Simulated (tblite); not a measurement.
**Geometry relaxation, with input and output: CH₂AlNO₂**

- system: CH₂AlNO₂, SMILES N#[C][Al]([OH])[OH]
- method: GFN2-xTB geometry optimisation, gas phase (tblite 0.8.0)

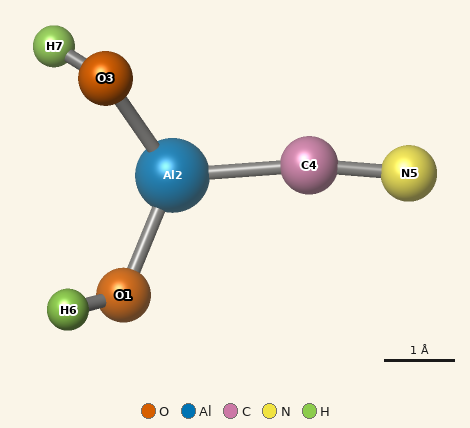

**Figure 1.** The structure as given in the input (ball-and-stick view, seen on its broad side; atoms are numbered from 1 in the order of the input). Sticks mark near contacts. Bond lengths as drawn: Al–C 1.96 Å, Al–O 1.85 to 1.86 Å, C–N 1.43 Å and H–O 0.96 to 0.98 Å.

**Input**
```
{"job": {"kind": "relax", "xc": "GFN2-xTB", "basis": "xTB"}, "charge": 0, "multiplicity": 1}
O      1.131727    -0.087042    -2.701209
Al     0.581053    -1.104131    -1.245283
O      1.309048    -0.678780     0.396739
C     -1.308826    -1.630465    -1.234889
N     -2.665583    -2.014642    -1.466244
H      1.716024     0.701950    -2.626714
H      2.153839    -1.000322     0.731380
```

The first line tells a small driver script what to run in tblite; the rest is the geometry in Å.

Machine: 1 CPU thread, shared host.

Launch command:
```bash
OMP_NUM_THREADS=1 python <driver script> task.json out
```

**Output**
```
step      E/eV     max force
  0    -413.88389   14.009
  1    -416.77603    3.145
  2    -417.04851    2.139
  3    -417.41744    3.049
  4    -417.54640    1.205
  5    -417.61167    0.695
  6    -417.66804    0.771
  7    -417.67794    0.291
  8    -417.68738    0.324
  9    -417.73736    0.846
 10    -417.77899    1.054
 11    -417.80690    0.585
 12    -417.82497    0.329
 13    -417.83121    0.342
 14    -417.84291    0.500
 15    -417.86345    0.586
 16    -417.88377    0.561
 17    -417.89325    0.372
 18    -417.90128    0.262
 19    -417.90215    0.810
 20    -417.91215    0.422
 21    -417.91938    0.289
 22    -417.92898    0.237
 23    -417.93173    0.259
 24    -417.93503    0.222
 25    -417.94078    0.246
 26    -417.94379    0.247
 27    -417.94688    0.189
 28    -417.94808    0.148
 29    -417.94876    0.102
 30    -417.94948    0.132
 31    -417.95024    0.113
 32    -417.95070    0.052
 33    -417.95088    0.058
 34    -417.95095    0.024
 35    -417.95101    0.027
 36    -417.95106    0.018
 37    -417.95112    0.016
 38    -417.95120    0.023
 39    -417.95128    0.027
 40    -417.95132    0.021
 41    -417.95133    0.012
 42    -417.95134    0.010
 43    -417.95137    0.015
 44    -417.95141    0.021
 45    -417.95146    0.019
 46    -417.95149    0.009
 47    -417.95149    0.004
```

**Trajectory as extended XYZ (Å, eV, eV/Å), 25 frames, from step=0 to step=47**
```
7
Properties=species:S:1:pos:R:3:forces:R:3 step=0 energy=-413.88389
O     1.1317   -0.0870   -2.7012    0.0600  -0.8330   2.2070
Al    0.5811   -1.1041   -1.2453    1.1260   3.4530   0.5310
O     1.3090   -0.6788    0.3967   -0.2870  -1.4120  -2.4780
C    -1.3088   -1.6305   -1.2349  -12.8630  -4.1170  -2.4920
N    -2.6656   -2.0146   -1.4662   13.2840   3.7900   2.3280
H     1.7160    0.7020   -2.6267   -0.8030  -1.1620  -0.1170
H     2.1538   -1.0003    0.7314   -0.5170   0.2800   0.0200
7
Properties=species:S:1:pos:R:3:forces:R:3 step=2 energy=-417.04851
O     1.1310   -0.1076   -2.6495   -0.1290  -0.6900   1.6410
Al    0.5931   -1.0310   -1.2337   -0.3320   1.9570   0.3070
O     1.3045   -0.7117    0.3405    0.0510  -1.0640  -1.6560
C    -1.4203   -1.6726   -1.2651   -0.5190  -0.3940  -0.5850
N    -2.5293   -1.9747   -1.4400    2.0070   0.5820   0.4550
H     1.6988    0.6772   -2.6299   -0.4550  -0.6690  -0.1520
H     2.1395   -0.9931    0.7315   -0.6230   0.2770  -0.0110
7
Properties=species:S:1:pos:R:3:forces:R:3 step=4 energy=-417.54640
O     1.1324   -0.1395   -2.5582   -0.3550  -0.3910   0.0990
Al    0.5556   -0.9113   -1.2109   -1.1870  -0.0790   0.1890
O     1.3192   -0.7837    0.2484   -0.4760  -0.2310  -0.5780
C    -1.3709   -1.6747   -1.2901    0.3410   0.2500  -0.2030
N    -2.4801   -1.9593   -1.4234    0.8440   0.1420   0.1790
H     1.6660    0.6291   -2.6416    0.3260   0.4000  -0.3480
H     2.0950   -0.9740    0.7295    0.5080  -0.0900   0.6620
7
Properties=species:S:1:pos:R:3:forces:R:3 step=6 energy=-417.66804
O     1.1240   -0.1535   -2.5266   -0.2120   0.2200  -0.0170
Al    0.4541   -0.8723   -1.1927    0.7340   0.2060   0.1140
O     1.3279   -0.8373    0.2037   -0.0900  -0.2360  -0.0560
C    -1.3139   -1.6532   -1.3113   -0.3630   0.0400  -0.0370
N    -2.4188   -1.9488   -1.4071    0.0580  -0.1120   0.0240
H     1.6617    0.6168   -2.6700   -0.0150  -0.1280  -0.2440
H     2.0823   -0.9652    0.7579   -0.1120   0.0100   0.2160
7
Properties=species:S:1:pos:R:3:forces:R:3 step=8 energy=-417.68738
O     1.1165   -0.1461   -2.5293   -0.1370   0.2210  -0.1180
Al    0.4782   -0.8690   -1.1915   -0.0190  -0.0390  -0.0460
O     1.3265   -0.8432    0.2066    0.1230  -0.2280   0.1960
C    -1.3221   -1.6503   -1.3110    0.1270   0.2020  -0.0070
N    -2.4235   -1.9542   -1.4074   -0.0280  -0.1210   0.0190
H     1.6627    0.6148   -2.6780    0.0350  -0.0430  -0.2800
H     2.0790   -0.9653    0.7644   -0.1010   0.0070   0.2370
7
Properties=species:S:1:pos:R:3:forces:R:3 step=10 energy=-417.77899
O     1.0239   -0.0641   -2.5407    0.6400   0.7510  -0.3710
Al    0.5347   -0.8159   -1.1739   -0.9020  -0.3670  -0.1670
O     1.3476   -0.9869    0.2205    0.6380  -0.0040   0.7020
C    -1.3114   -1.5699   -1.3339   -0.0660  -0.0810   0.1360
N    -2.3772   -2.0016   -1.3863    0.5730   0.2370  -0.0070
H     1.6749    0.5828   -2.8254   -0.4520  -0.4150  -0.1160
H     2.0247   -0.9578    0.8934   -0.4300  -0.1200  -0.1770
7
Properties=species:S:1:pos:R:3:forces:R:3 step=12 energy=-417.82497
O     1.0077   -0.0240   -2.5384    0.0520   0.0580   0.2220
Al    0.5190   -0.7959   -1.1662    0.0610  -0.1400   0.0890
O     1.3674   -1.0414    0.2259   -0.0870   0.1710  -0.1810
C    -1.2934   -1.5430   -1.3379    0.2720   0.0440   0.1800
N    -2.3389   -2.0085   -1.3785   -0.1480  -0.0380  -0.0600
H     1.6650    0.5602   -2.8859   -0.0110   0.0510  -0.2840
H     1.9905   -0.9609    0.9348   -0.1380  -0.1460   0.0330
7
Properties=species:S:1:pos:R:3:forces:R:3 step=14 energy=-417.84291
O     0.9994    0.0111   -2.5227    0.0440  -0.0550   0.3430
Al    0.5168   -0.7880   -1.1560    0.4800   0.1200  -0.0770
O     1.3789   -1.0712    0.2217   -0.2050   0.2090  -0.2500
C    -1.2751   -1.5238   -1.3307   -0.2010  -0.1850   0.1420
N    -2.3112   -2.0136   -1.3753    0.0240   0.0610  -0.0530
H     1.6551    0.5449   -2.9488   -0.0930   0.0080  -0.1910
H     1.9533   -0.9728    0.9657   -0.0490  -0.1570   0.0860
7
Properties=species:S:1:pos:R:3:forces:R:3 step=16 energy=-417.88377
O     1.0227    0.0719   -2.4697    0.2240  -0.0080  -0.0870
Al    0.5445   -0.7932   -1.1558    0.0790   0.3610  -0.4220
O     1.3854   -1.0627    0.2067    0.0380   0.0140   0.1900
C    -1.2532   -1.5203   -1.2873   -0.1430  -0.1890  -0.0330
N    -2.2843   -2.0117   -1.3836   -0.0490   0.0400   0.0150
H     1.6183    0.5222   -3.0585   -0.2720  -0.0780   0.0570
H     1.8839   -1.0197    1.0019    0.1230  -0.1400   0.2800
7
Properties=species:S:1:pos:R:3:forces:R:3 step=18 energy=-417.90128
O     1.0460    0.0982   -2.4560    0.0760  -0.0750  -0.1320
Al    0.5655   -0.7860   -1.1721   -0.1730   0.0780   0.1520
O     1.3871   -1.0496    0.2116    0.0910   0.0210   0.2450
C    -1.2500   -1.5295   -1.2677    0.1420  -0.0480  -0.1340
N    -2.2833   -2.0098   -1.3879   -0.0660   0.0200   0.0580
H     1.5905    0.5138   -3.1036   -0.0350   0.1250  -0.1790
H     1.8614   -1.0505    1.0295   -0.0350  -0.1210  -0.0100
7
Properties=species:S:1:pos:R:3:forces:R:3 step=20 energy=-417.91215
O     1.0670    0.1178   -2.4523    0.0380  -0.1310  -0.0800
Al    0.5740   -0.7718   -1.1747   -0.0270  -0.0060   0.4210
O     1.3917   -1.0445    0.2235   -0.0900   0.0690  -0.0520
C    -1.2410   -1.5374   -1.2607    0.1960   0.0290  -0.1690
N    -2.2785   -2.0071   -1.3868   -0.0400   0.0090   0.0720
H     1.5642    0.5103   -3.1508   -0.0410   0.1220  -0.1450
H     1.8398   -1.0807    1.0556   -0.0360  -0.0920  -0.0470
7
Properties=species:S:1:pos:R:3:forces:R:3 step=22 energy=-417.92898
O     1.1192    0.1211   -2.4447   -0.0250  -0.1130  -0.0520
Al    0.5722   -0.7376   -1.1555    0.2360   0.0040   0.0130
O     1.3929   -1.0200    0.2362   -0.0920   0.0510   0.0400
C    -1.2129   -1.5608   -1.2665   -0.1440   0.0820  -0.1410
N    -2.2703   -1.9927   -1.3784    0.2140   0.0330   0.0680
H     1.5087    0.5134   -3.2160   -0.1530  -0.0260   0.1460
H     1.8076   -1.1368    1.0786   -0.0360  -0.0300  -0.0750
7
Properties=species:S:1:pos:R:3:forces:R:3 step=24 energy=-417.93503
O     1.1175    0.1027   -2.4523   -0.1020  -0.1470   0.1310
Al    0.5759   -0.7339   -1.1488    0.0720  -0.0520  -0.1580
O     1.3874   -1.0158    0.2419   -0.0890   0.0490   0.0080
C    -1.2125   -1.5577   -1.2825   -0.0100   0.1340  -0.0460
N    -2.2702   -1.9917   -1.3728    0.1350   0.0030   0.0250
H     1.5045    0.5202   -3.2050   -0.0440   0.0640  -0.0610
H     1.8146   -1.1373    1.0732    0.0380  -0.0510   0.1000
7
Properties=species:S:1:pos:R:3:forces:R:3 step=26 energy=-417.94379
O     1.1221    0.0833   -2.4636    0.0400   0.0530  -0.1170
Al    0.5988   -0.7312   -1.1472   -0.1760  -0.1580  -0.0730
O     1.3743   -1.0025    0.2650    0.0120  -0.0070   0.1000
C    -1.2040   -1.5400   -1.3067    0.1710   0.1370   0.0750
N    -2.2562   -1.9908   -1.3613    0.0580   0.0020  -0.0280
H     1.4722    0.5302   -3.2210   -0.0700  -0.0200   0.0540
H     1.8101   -1.1624    1.0885   -0.0340  -0.0070  -0.0110
7
Properties=species:S:1:pos:R:3:forces:R:3 step=28 energy=-417.94808
O     1.1210    0.0788   -2.4690    0.0570   0.0480  -0.1270
Al    0.6059   -0.7410   -1.1511    0.0050   0.0050   0.0180
O     1.3658   -0.9983    0.2764    0.0120  -0.0370   0.0400
C    -1.1935   -1.5206   -1.3112    0.0580   0.0010   0.0790
N    -2.2378   -1.9899   -1.3578    0.0050   0.0160  -0.0380
H     1.4536    0.5326   -3.2314   -0.0710  -0.0510   0.0980
H     1.8022   -1.1750    1.0979   -0.0660   0.0180  -0.0700
7
Properties=species:S:1:pos:R:3:forces:R:3 step=30 energy=-417.94948
O     1.1276    0.0823   -2.4690    0.0040  -0.0230  -0.0270
Al    0.6081   -0.7407   -1.1525    0.1090   0.0710   0.0190
O     1.3639   -0.9966    0.2779   -0.0150  -0.0320  -0.0210
C    -1.1853   -1.5194   -1.3022   -0.0500  -0.0390   0.0300
N    -2.2302   -1.9866   -1.3605    0.0240   0.0210  -0.0210
H     1.4418    0.5307   -3.2405   -0.0390  -0.0140   0.0440
H     1.7914   -1.1832    1.1005   -0.0330   0.0160  -0.0240
7
Properties=species:S:1:pos:R:3:forces:R:3 step=32 energy=-417.95070
O     1.1361    0.0831   -2.4725   -0.0200  -0.0380   0.0240
Al    0.6183   -0.7323   -1.1516    0.0450   0.0240   0.0060
O     1.3606   -0.9978    0.2822   -0.0080  -0.0190  -0.0320
C    -1.1744   -1.5176   -1.2942   -0.0320  -0.0090   0.0000
N    -2.2197   -1.9821   -1.3627    0.0110   0.0070  -0.0090
H     1.4211    0.5290   -3.2548   -0.0020   0.0220  -0.0160
H     1.7752   -1.1956    1.1074    0.0050   0.0130   0.0260
7
Properties=species:S:1:pos:R:3:forces:R:3 step=34 energy=-417.95095
O     1.1350    0.0820   -2.4752   -0.0020  -0.0120  -0.0010
Al    0.6230   -0.7280   -1.1500   -0.0140  -0.0150  -0.0060
O     1.3602   -1.0035    0.2835    0.0110  -0.0110   0.0010
C    -1.1717   -1.5138   -1.2947    0.0180   0.0110   0.0100
N    -2.2151   -1.9819   -1.3626   -0.0160  -0.0020  -0.0130
H     1.4152    0.5286   -3.2592   -0.0010   0.0170  -0.0070
H     1.7708   -1.1968    1.1121    0.0040   0.0120   0.0150
7
Properties=species:S:1:pos:R:3:forces:R:3 step=36 energy=-417.95106
O     1.1310    0.0818   -2.4758    0.0050  -0.0110  -0.0050
Al    0.6222   -0.7291   -1.1500   -0.0100  -0.0130   0.0000
O     1.3617   -1.0084    0.2819    0.0080  -0.0020   0.0030
C    -1.1734   -1.5119   -1.2946    0.0130   0.0000   0.0100
N    -2.2154   -1.9830   -1.3635   -0.0130   0.0040  -0.0120
H     1.4187    0.5288   -3.2569   -0.0050   0.0150  -0.0040
H     1.7724   -1.1917    1.1128    0.0020   0.0060   0.0080
7
Properties=species:S:1:pos:R:3:forces:R:3 step=38 energy=-417.95120
O     1.1297    0.0787   -2.4770    0.0080  -0.0020  -0.0150
Al    0.6214   -0.7319   -1.1502    0.0140   0.0010   0.0030
O     1.3634   -1.0112    0.2806    0.0040   0.0030   0.0030
C    -1.1745   -1.5118   -1.2920   -0.0130  -0.0140  -0.0040
N    -2.2166   -1.9822   -1.3666    0.0010   0.0110  -0.0040
H     1.4199    0.5319   -3.2544   -0.0150  -0.0020   0.0170
H     1.7741   -1.1869    1.1134    0.0000   0.0030   0.0000
7
Properties=species:S:1:pos:R:3:forces:R:3 step=40 energy=-417.95132
O     1.1313    0.0721   -2.4796    0.0020   0.0070  -0.0040
Al    0.6224   -0.7343   -1.1502    0.0100  -0.0020   0.0010
O     1.3639   -1.0104    0.2816    0.0060   0.0010   0.0010
C    -1.1747   -1.5132   -1.2904   -0.0060  -0.0080  -0.0120
N    -2.2182   -1.9796   -1.3697    0.0010   0.0090   0.0000
H     1.4168    0.5370   -3.2518   -0.0120  -0.0110   0.0130
H     1.7757   -1.1850    1.1140   -0.0010   0.0030   0.0000
7
Properties=species:S:1:pos:R:3:forces:R:3 step=42 energy=-417.95134
O     1.1320    0.0707   -2.4800   -0.0020   0.0050   0.0050
Al    0.6231   -0.7345   -1.1501   -0.0020  -0.0090   0.0000
O     1.3638   -1.0093    0.2823    0.0080  -0.0020   0.0030
C    -1.1744   -1.5138   -1.2915    0.0080   0.0000  -0.0070
N    -2.2186   -1.9787   -1.3698   -0.0040   0.0050  -0.0020
H     1.4153    0.5376   -3.2513   -0.0050  -0.0050   0.0000
H     1.7761   -1.1855    1.1141   -0.0010   0.0050   0.0010
7
Properties=species:S:1:pos:R:3:forces:R:3 step=44 energy=-417.95141
O     1.1324    0.0698   -2.4792   -0.0040   0.0020   0.0110
Al    0.6248   -0.7362   -1.1497   -0.0150  -0.0140   0.0010
O     1.3656   -1.0086    0.2830    0.0070  -0.0040   0.0040
C    -1.1732   -1.5155   -1.2941    0.0170   0.0060   0.0030
N    -2.2196   -1.9756   -1.3707   -0.0060   0.0010  -0.0050
H     1.4113    0.5377   -3.2511    0.0020   0.0040  -0.0140
H     1.7761   -1.1849    1.1157   -0.0010   0.0050   0.0010
7
Properties=species:S:1:pos:R:3:forces:R:3 step=46 energy=-417.95149
O     1.1318    0.0702   -2.4773   -0.0020  -0.0010   0.0050
Al    0.6269   -0.7403   -1.1493   -0.0080  -0.0040   0.0010
O     1.3698   -1.0106    0.2827    0.0010  -0.0020   0.0030
C    -1.1713   -1.5176   -1.2958    0.0070   0.0040   0.0050
N    -2.2208   -1.9707   -1.3740   -0.0010  -0.0010  -0.0050
H     1.4058    0.5372   -3.2516    0.0030   0.0020  -0.0090
H     1.7751   -1.1816    1.1191    0.0020   0.0010  -0.0010
7
Properties=species:S:1:pos:R:3:forces:R:3 step=47 energy=-417.95149
O     1.1315    0.0706   -2.4770   -0.0010   0.0000   0.0020
Al    0.6268   -0.7407   -1.1494   -0.0020   0.0000   0.0020
O     1.3703   -1.0113    0.2824   -0.0010   0.0000   0.0010
C    -1.1713   -1.5176   -1.2952    0.0020   0.0020   0.0020
N    -2.2207   -1.9704   -1.3746   -0.0010  -0.0010  -0.0040
H     1.4058    0.5370   -3.2517    0.0000  -0.0010  -0.0030
H     1.7749   -1.1809    1.1193    0.0030   0.0000   0.0000
```

**Summary**

| quantity | value |
| --- | --- |
| outcome | converged |
| total energy | −417.9515 eV |
| peak memory | 0.17 GiB |

Timing: the GFN2-xTB geometry optimisation behind this (7 atoms in its input) took 0.3 s (wall time) on one thread of Arm Neoverse V2. The machine was shared with other jobs.
